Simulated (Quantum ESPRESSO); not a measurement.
# Carriers in GeBr2 (invented, CdI2 type), part 4 of 6

Aim: where do the bands of GeBr2 (invented, CdI2 type) have their extrema, how heavy are electrons and holes, and what Seebeck coefficient follows?

Quantum ESPRESSO 7.5; DFT LDA, scalar-relativistic, plane waves, PseudoDojo norm-conserving pseudopotentials.

So far, gap on the ground-state mesh (eV): step 2 (a first look on a coarse mesh) 1.89; step 3 (relaxation) 1.85. The relaxed cell has a = 3.916, c = 6.113 Å (conventional setting).

## (5) Bands over the whole zone

Transport needs the bands over the whole zone. They are solved at fixed density on 18×18×8 points, with empty bands.

nscf.in

```
&CONTROL
  verbosity = 'high'
  calculation = 'nscf'
  prefix      = 'x'
  outdir      = './tmp'
  pseudo_dir  = './pseudo'
/
&SYSTEM
  nbnd = 23
  ibrav       = 0
  nat         = 3
  ntyp        = 2
  ecutwfc     = 78.0
  occupations = 'fixed'
/
&ELECTRONS
  diago_full_acc = .true.
  diago_thr_init = 1.0d-9
  conv_thr         = 1.0d-12
  mixing_beta      = 0.7
  electron_maxstep = 100
/
ATOMIC_SPECIES
 Ge     72.6300  Ge.upf
 Br     79.9040  Br.upf
CELL_PARAMETERS angstrom
     3.915731588    0.000000000    0.000000000
    -1.957865794    3.391123029    0.000000000
     0.000000000    0.000000000    6.112872137
ATOMIC_POSITIONS crystal
 Ge     0.000000000   0.000000000   0.000000000
 Br     0.333333333   0.666666667   0.261460147
 Br     0.666666667   0.333333333   0.738539853
K_POINTS automatic
 18 18 8 0 0 0
```

Started as:

```console
OMP_NUM_THREADS=1 mpirun -n 4 pw.x -nk 4 -in nscf.in > nscf.out
```

Log:

```text
[banner, memory and clock lines left out]
Program PWSCF v.7.5

     Atomic positions and unit cell read from directory:
     ./tmp/x.save/

     Message from routine setup:
     using ibrav=0 with symmetry is DISCOURAGED, use correct ibrav instead

     G-vector sticks info

     bravais-lattice index     =            0
     lattice parameter (alat)  =       7.3997  a.u.
     unit-cell volume          =     547.7702 (a.u.)^3
     number of atoms/cell      =            3
     number of atomic types    =            2
     number of electrons       =        28.00
     number of Kohn-Sham states=           23
     kinetic-energy cutoff     =      78.0000  Ry
     charge density cutoff     =     312.0000  Ry
     Exchange-correlation= SLA  PW   NOGX NOGC
                           (   1   4   0   0   0   0   0)

     celldm(1)=   7.399660  celldm(2)=   0.000000  celldm(3)=   0.000000
     celldm(4)=   0.000000  celldm(5)=   0.000000  celldm(6)=   0.000000

     crystal axes: (cart. coord. in units of alat)
               a(1) = (   1.000000   0.000000   0.000000 )
               a(2) = (  -0.500000   0.866025   0.000000 )
               a(3) = (   0.000000   0.000000   1.561106 )

     reciprocal axes: (cart. coord. in units 2 pi/alat)
               b(1) = (  1.000000  0.577350 -0.000000 )
               b(2) = (  0.000000  1.154701  0.000000 )
               b(3) = (  0.000000 -0.000000  0.640571 )

     PseudoPot. # 1 for Ge read from file:
     ./pseudo/Ge.upf
     Pseudo is Norm-conserving + core correction, Zval = 14.0
     Using radial grid of 1524 points,  6 beta functions with:
                l(1) =   0
                l(2) =   0
                l(3) =   1
                l(4) =   1
                l(5) =   2
                l(6) =   2

     PseudoPot. # 2 for Br read from file:
     ./pseudo/Br.upf
     Pseudo is Norm-conserving + core correction, Zval =  7.0
     Using radial grid of 1084 points,  6 beta functions with:
                l(1) =   0
                l(2) =   0
                l(3) =   1
                l(4) =   1
                l(5) =   2
                l(6) =   2

     atomic species   valence    mass     pseudopotential
     Ge               14.00    72.63000     Ge( 1.00)
     Br                7.00    79.90400     Br( 1.00)

     12 Sym. Ops., with inversion, found

   Cartesian axes

     site n.     atom                  positions (alat units)
         1        Ge     tau(   1) = (   0.0000000   0.0000000   0.0000000  )
         2        Br     tau(   2) = (  -0.0000000   0.5773503   0.4081670  )
         3        Br     tau(   3) = (   0.5000000   0.2886751   1.1529390  )

   Crystallographic axes

     site n.     atom                  positions (cryst. coord.)
         1        Ge     tau(   1) = (  0.0000000  0.0000000  0.0000000  )
         2        Br     tau(   2) = (  0.3333333  0.6666667  0.2614601  )
         3        Br     tau(   3) = (  0.6666667  0.3333333  0.7385399  )

     number of k points=   266
                       cart. coord. in units 2pi/alat
        k(    1) = (   0.0000000   0.0000000   0.0000000), wk =   0.0007716
        k(    2) = (   0.0000000   0.0000000   0.0800714), wk =   0.0015432
        k(    3) = (   0.0000000   0.0000000   0.1601429), wk =   0.0015432
        k(    4) = (   0.0000000   0.0000000   0.2402143), wk =   0.0015432
        k(    5) = (   0.0000000   0.0000000  -0.3202857), wk =   0.0007716
        k(    6) = (   0.0000000   0.0641500   0.0000000), wk =   0.0046296
        [...]

                       cryst. coord.
        k(    1) = (   0.0000000   0.0000000   0.0000000), wk =   0.0007716
        k(    2) = (   0.0000000   0.0000000   0.1250000), wk =   0.0015432
        k(    3) = (   0.0000000   0.0000000   0.2500000), wk =   0.0015432
        k(    4) = (   0.0000000   0.0000000   0.3750000), wk =   0.0015432
        k(    5) = (   0.0000000   0.0000000  -0.5000000), wk =   0.0007716
        k(    6) = (   0.0000000   0.0555556   0.0000000), wk =   0.0046296
        [...]

     Dense  grid:    50921 G-vectors     FFT dimensions: (  45,  45,  72)

     Dynamical RAM for                 wfc:       2.24 MB

     Dynamical RAM for     wfc (w. buffer):       2.24 MB

     Dynamical RAM for           str. fact:       1.55 MB

     Dynamical RAM for           local pot:       0.00 MB

     Dynamical RAM for          nlocal pot:       5.25 MB

     Dynamical RAM for                qrad:       2.84 MB

     Dynamical RAM for          rho,v,vnew:       5.67 MB

     Dynamical RAM for           G-vectors:       3.30 MB

     Dynamical RAM for          h,s,v(r/c):       0.10 MB

     Dynamical RAM for          <psi|beta>:       0.02 MB

     Dynamical RAM for                 psi:       4.47 MB

     Dynamical RAM for                hpsi:       4.47 MB

     Dynamical RAM for      wfcinit/wfcrot:       4.48 MB

     The potential is recalculated from file :
     ./tmp/x.save/charge-density

     Starting wfcs are   17 randomized atomic wfcs +    6 random wfcs

     Band Structure Calculation
     Davidson diagonalization with overlap

     Computing kpt #:     1  of    67 on this pool

     Computing kpt #:     2  of    67 on this pool

     Computing kpt #:     3  of    67 on this pool

     Computing kpt #:     4  of    67 on this pool

     Computing kpt #:     5  of    67 on this pool

     Computing kpt #:     6  of    67 on this pool

     Computing kpt #:     7  of    67 on this pool

     Computing kpt #:     8  of    67 on this pool

     Computing kpt #:     9  of    67 on this pool

     Computing kpt #:    10  of    67 on this pool

     Computing kpt #:    11  of    67 on this pool

     Computing kpt #:    12  of    67 on this pool

     Computing kpt #:    13  of    67 on this pool

     Computing kpt #:    14  of    67 on this pool

     Computing kpt #:    15  of    67 on this pool

     Computing kpt #:    16  of    67 on this pool

[...]
Computing kpt #:    60  of    67 on this pool

     Computing kpt #:    61  of    67 on this pool

     Computing kpt #:    62  of    67 on this pool

     Computing kpt #:    63  of    67 on this pool

     Computing kpt #:    64  of    67 on this pool

     Computing kpt #:    65  of    67 on this pool

     Computing kpt #:    66  of    67 on this pool

     Computing kpt #:    67  of    67 on this pool

     ethr =  1.00E-09,  avg # of iterations = 33.3

     End of band structure calculation

          k = 0.0000 0.0000 0.0000 (  6381 PWs)   bands (ev):

   -19.5625 -19.5625 -19.5598 -19.5573 -19.5573 -10.5859  -9.7099  -2.7247
     2.9560   2.9560   2.9745   2.9745   3.2542   3.2829   6.9020   8.0820
     8.0820  12.0511  12.9862  13.6598  13.6598  13.9218  14.8498

          k = 0.0000 0.0000 0.0801 (  6399 PWs)   bands (ev):

   -19.5625 -19.5625 -19.5598 -19.5573 -19.5573 -10.5625  -9.7437  -2.6729
     2.7294   2.9096   2.9096   3.0269   3.0269   3.7911   6.8574   8.0504
     8.0504  12.1256  12.8398  13.5333  13.5333  14.2105  15.0132

          k = 0.0000 0.0000 0.1601 (  6368 PWs)   bands (ev):

   -19.5625 -19.5625 -19.5598 -19.5573 -19.5573 -10.4971  -9.8342  -2.5422
     2.2378   2.8677   2.8677   3.0836   3.0836   4.2457   6.7427   7.9758
     7.9758  12.1302  12.9116  13.2941  13.2941  14.6941  15.4726

          k = 0.0000 0.0000 0.2402 (  6410 PWs)   bands (ev):

   -19.5625 -19.5625 -19.5598 -19.5573 -19.5573 -10.4084  -9.9474  -2.4022
     1.8784   2.8414   2.8414   3.1247   3.1247   4.5747   6.6133   7.9036
     7.9036  11.9941  13.1075  13.1075  13.3720  14.8622  15.1924

     [... levels at further points cut ...]
          k =-0.2778 0.5453-0.2402 (  6343 PWs)   bands (ev):

   -19.5652 -19.5629 -19.5579 -19.5566 -19.5555  -9.6471  -9.6050  -3.1316
     0.2379   0.4652   0.9136   2.8244   3.0201   4.5121   8.0691   8.3322
     9.1041  12.2231  13.1307  13.7071  14.6043  15.1410  15.4966

     highest occupied, lowest unoccupied level (ev):     4.7003    6.5534

     XML data file, pseudopotentials, collected wavefunctions
```

Elapsed: 86 s, on 4 MPI ranks of Arm Neoverse V2, shared host; peak memory 0.08 GiB; 5.7 min of CPU time.

Numbers from this step:

* gap on the band mesh: 1.853 eV

## (6) Bands along a path

The levels are followed along a path through the zone.

A path through the symmetry points, for the eye.

bands.in, as its differences from nscf.in of step 5:

```diff
@@ -2,3 +2,3 @@
   verbosity = 'high'
-  calculation = 'nscf'
+  calculation = 'bands'
   prefix      = 'x'
@@ -33,3 +33,12 @@
  Br     0.666666667   0.333333333   0.738539853
-K_POINTS automatic
- 18 18 8 0 0 0
+K_POINTS crystal
+ 75
+   0.000000000  0.000000000  0.000000000 1
+   0.062500000  0.000000000  0.000000000 1
+   0.125000000  0.000000000  0.000000000 1
+   0.187500000  0.000000000  0.000000000 1
+   0.250000000  0.000000000  0.000000000 1
+   0.312500000  0.000000000  0.000000000 1
+   0.375000000  0.000000000  0.000000000 1
+   0.437500000  0.000000000  0.000000000 1
+      [... 67 more points cut here ...]
```

Started as:

```console
OMP_NUM_THREADS=1 mpirun -n 4 pw.x -nk 4 -in bands.in > bands.out
```

Log:

```text
[banner, memory and clock lines left out]
Program PWSCF v.7.5

     Atomic positions and unit cell read from directory:
     ./tmp/x.save/

     Message from routine setup:
     using ibrav=0 with symmetry is DISCOURAGED, use correct ibrav instead

     G-vector sticks info

     bravais-lattice index     =            0
     lattice parameter (alat)  =       7.3997  a.u.
     unit-cell volume          =     547.7702 (a.u.)^3
     number of atoms/cell      =            3
     number of atomic types    =            2
     number of electrons       =        28.00
     number of Kohn-Sham states=           23
     kinetic-energy cutoff     =      78.0000  Ry
     charge density cutoff     =     312.0000  Ry
     Exchange-correlation= SLA  PW   NOGX NOGC
                           (   1   4   0   0   0   0   0)

     celldm(1)=   7.399660  celldm(2)=   0.000000  celldm(3)=   0.000000
     celldm(4)=   0.000000  celldm(5)=   0.000000  celldm(6)=   0.000000

     crystal axes: (cart. coord. in units of alat)
               a(1) = (   1.000000   0.000000   0.000000 )
               a(2) = (  -0.500000   0.866025   0.000000 )
               a(3) = (   0.000000   0.000000   1.561106 )

     reciprocal axes: (cart. coord. in units 2 pi/alat)
               b(1) = (  1.000000  0.577350 -0.000000 )
               b(2) = (  0.000000  1.154701  0.000000 )
               b(3) = (  0.000000 -0.000000  0.640571 )

     PseudoPot. # 1 for Ge read from file:
     ./pseudo/Ge.upf
     Pseudo is Norm-conserving + core correction, Zval = 14.0
     Using radial grid of 1524 points,  6 beta functions with:
                l(1) =   0
                l(2) =   0
                l(3) =   1
                l(4) =   1
                l(5) =   2
                l(6) =   2

     PseudoPot. # 2 for Br read from file:
     ./pseudo/Br.upf
     Pseudo is Norm-conserving + core correction, Zval =  7.0
     Using radial grid of 1084 points,  6 beta functions with:
                l(1) =   0
                l(2) =   0
                l(3) =   1
                l(4) =   1
                l(5) =   2
                l(6) =   2

     atomic species   valence    mass     pseudopotential
     Ge               14.00    72.63000     Ge( 1.00)
     Br                7.00    79.90400     Br( 1.00)

     12 Sym. Ops., with inversion, found

   Cartesian axes

     site n.     atom                  positions (alat units)
         1        Ge     tau(   1) = (   0.0000000   0.0000000   0.0000000  )
         2        Br     tau(   2) = (  -0.0000000   0.5773503   0.4081670  )
         3        Br     tau(   3) = (   0.5000000   0.2886751   1.1529390  )

   Crystallographic axes

     site n.     atom                  positions (cryst. coord.)
         1        Ge     tau(   1) = (  0.0000000  0.0000000  0.0000000  )
         2        Br     tau(   2) = (  0.3333333  0.6666667  0.2614601  )
         3        Br     tau(   3) = (  0.6666667  0.3333333  0.7385399  )

     number of k points=    75
                       cart. coord. in units 2pi/alat
        k(    1) = (   0.0000000   0.0000000   0.0000000), wk =   0.0266667
        k(    2) = (   0.0625000   0.0360844   0.0000000), wk =   0.0266667
        k(    3) = (   0.1250000   0.0721688   0.0000000), wk =   0.0266667
        k(    4) = (   0.1875000   0.1082532   0.0000000), wk =   0.0266667
        k(    5) = (   0.2500000   0.1443376   0.0000000), wk =   0.0266667
        k(    6) = (   0.3125000   0.1804220   0.0000000), wk =   0.0266667
        [...]

                       cryst. coord.
        k(    1) = (   0.0000000   0.0000000   0.0000000), wk =   0.0266667
        k(    2) = (   0.0625000  -0.0000000   0.0000000), wk =   0.0266667
        k(    3) = (   0.1250000  -0.0000000   0.0000000), wk =   0.0266667
        k(    4) = (   0.1875000  -0.0000000   0.0000000), wk =   0.0266667
        k(    5) = (   0.2500000  -0.0000000   0.0000000), wk =   0.0266667
        k(    6) = (   0.3125000  -0.0000000   0.0000000), wk =   0.0266667
        [...]

     Dense  grid:    50921 G-vectors     FFT dimensions: (  45,  45,  72)

     Dynamical RAM for                 wfc:       2.24 MB

     Dynamical RAM for     wfc (w. buffer):       2.24 MB

     Dynamical RAM for           str. fact:       1.55 MB

     Dynamical RAM for           local pot:       0.00 MB

     Dynamical RAM for          nlocal pot:       5.25 MB

     Dynamical RAM for                qrad:       2.84 MB

     Dynamical RAM for          rho,v,vnew:       5.67 MB

     Dynamical RAM for           G-vectors:       3.30 MB

     Dynamical RAM for          h,s,v(r/c):       0.10 MB

     Dynamical RAM for          <psi|beta>:       0.02 MB

     Dynamical RAM for                 psi:       4.47 MB

     Dynamical RAM for                hpsi:       4.47 MB

     Dynamical RAM for      wfcinit/wfcrot:       4.48 MB

     The potential is recalculated from file :
     ./tmp/x.save/charge-density

     Starting wfcs are   17 randomized atomic wfcs +    6 random wfcs

     Band Structure Calculation
     Davidson diagonalization with overlap

     Computing kpt #:     1  of    19 on this pool

     Computing kpt #:     2  of    19 on this pool

     Computing kpt #:     3  of    19 on this pool

     Computing kpt #:     4  of    19 on this pool

     Computing kpt #:     5  of    19 on this pool

     Computing kpt #:     6  of    19 on this pool

     Computing kpt #:     7  of    19 on this pool

     Computing kpt #:     8  of    19 on this pool

     Computing kpt #:     9  of    19 on this pool

     Computing kpt #:    10  of    19 on this pool

     Computing kpt #:    11  of    19 on this pool

     Computing kpt #:    12  of    19 on this pool

     Computing kpt #:    13  of    19 on this pool

     Computing kpt #:    14  of    19 on this pool

     Computing kpt #:    15  of    19 on this pool

     Computing kpt #:    16  of    19 on this pool

     Computing kpt #:    17  of    19 on this pool

     Computing kpt #:    18  of    19 on this pool

     Computing kpt #:    19  of    19 on this pool

     ethr =  1.00E-09,  avg # of iterations = 33.2

     End of band structure calculation

          k = 0.0000 0.0000 0.0000 (  6381 PWs)   bands (ev):

   -19.5625 -19.5625 -19.5598 -19.5573 -19.5573 -10.5859  -9.7099  -2.7247
     2.9560   2.9560   2.9745   2.9745   3.2542   3.2829   6.9020   8.0820
     8.0820  12.0511  12.9862  13.6598  13.6598  13.9218  14.8498

          k = 0.0625 0.0361 0.0000 (  6398 PWs)   bands (ev):

   -19.5626 -19.5622 -19.5597 -19.5574 -19.5573 -10.5637  -9.7005  -2.7212
     2.4177   2.7618   2.7957   3.1140   3.3300   3.7429   7.0457   7.9538
     8.1178  12.2547  12.9339  13.0569  13.7175  14.1320  14.7963

          k = 0.1250 0.0722 0.0000 (  6376 PWs)   bands (ev):

   -19.5632 -19.5616 -19.5593 -19.5578 -19.5573 -10.4987  -9.6742  -2.7167
     1.7873   2.4206   2.5251   3.1985   3.3453   4.2235   7.3283   7.7812
     8.2103  12.2196  12.7091  12.9623  13.8673  14.1445  14.8478

          k = 0.1875 0.1083 0.0000 (  6398 PWs)   bands (ev):

   -19.5641 -19.5608 -19.5589 -19.5580 -19.5572 -10.3961  -9.6364  -2.7278
     1.2378   1.9978   2.2799   3.2245   3.2879   4.4663   7.3338   8.0669
     8.3232  11.5991  12.6987  13.2394  14.0991  14.5680  15.1730

     [... levels at further points cut ...]
          k = 0.3333 0.5774 0.0000 (  6330 PWs)   bands (ev):

   -19.5640 -19.5640 -19.5571 -19.5571 -19.5558  -9.6211  -9.6211  -3.1823
     0.8394   0.8394   1.1638   2.0576   2.0576   3.8769   9.1415   9.1415
     9.5137  11.8503  12.8393  12.8393  15.1789  15.1789  17.8160

     XML data file, pseudopotentials, collected wavefunctions
```

Elapsed: 25 s, on 4 MPI ranks; peak memory 0.08 GiB.

The electronic bands at the labelled points (eV, zero at the Fermi or highest occupied level of the dense run; v1 is the highest filled band, c1 the lowest empty one):

| point | v4 | v3 | v2 | v1 | c1 | c2 | c3 | c4 |
| --- | --- | --- | --- | --- | --- | --- | --- | --- |
| Γ | -1.73 | -1.73 | -1.45 | -1.42 | 2.20 | 3.38 | 3.38 | 7.35 |
| M | -3.12 | -2.48 | -1.61 | -0.66 | 2.70 | 3.81 | 4.94 | 5.28 |
| K | -3.54 | -2.64 | -2.64 | -0.82 | 4.44 | 4.44 | 4.81 | 7.15 |
| Γ | -1.73 | -1.73 | -1.45 | -1.42 | 2.20 | 3.38 | 3.38 | 7.35 |
| A | -1.87 | -1.56 | -1.56 | 0.00 | 1.85 | 3.17 | 3.17 | 7.23 |
| L | -2.76 | -2.13 | -2.02 | -1.06 | 3.15 | 3.80 | 4.31 | 6.12 |
| H | -3.97 | -1.62 | -1.62 | -0.05 | 3.33 | 3.33 | 4.35 | 7.93 |
| A | -1.87 | -1.56 | -1.56 | 0.00 | 1.85 | 3.17 | 3.17 | 7.23 |
| jump to L | -2.76 | -2.13 | -2.02 | -1.06 | 3.15 | 3.80 | 4.31 | 6.12 |
| M | -3.12 | -2.48 | -1.61 | -0.66 | 2.70 | 3.81 | 4.94 | 5.28 |
| jump to H | -3.97 | -1.62 | -1.62 | -0.05 | 3.33 | 3.33 | 4.35 | 7.93 |
| K | -3.54 | -2.64 | -2.64 | -0.82 | 4.44 | 4.44 | 4.81 | 7.15 |

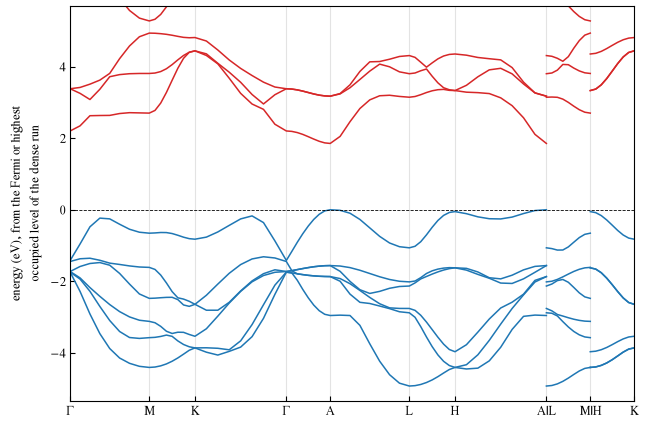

Electronic bands along the path; lines of filled and empty bands in two colours.

The path shows a direct gap of 1.85 eV (valence top at A, conduction bottom at A).

[end of part 4 of 6]

[Launcher and loader lines and one remark on files are left out of these logs.]

[Logs are printed without paths, hosts, clocks, repeated set-up lines and the standing remarks that a program may print on its own settings, such as how far it seeks lower states.]

[Hosts, paths, dates, database ids (printed as entryN), source tags and the programs' standing remarks are cut or masked in the printed files.]
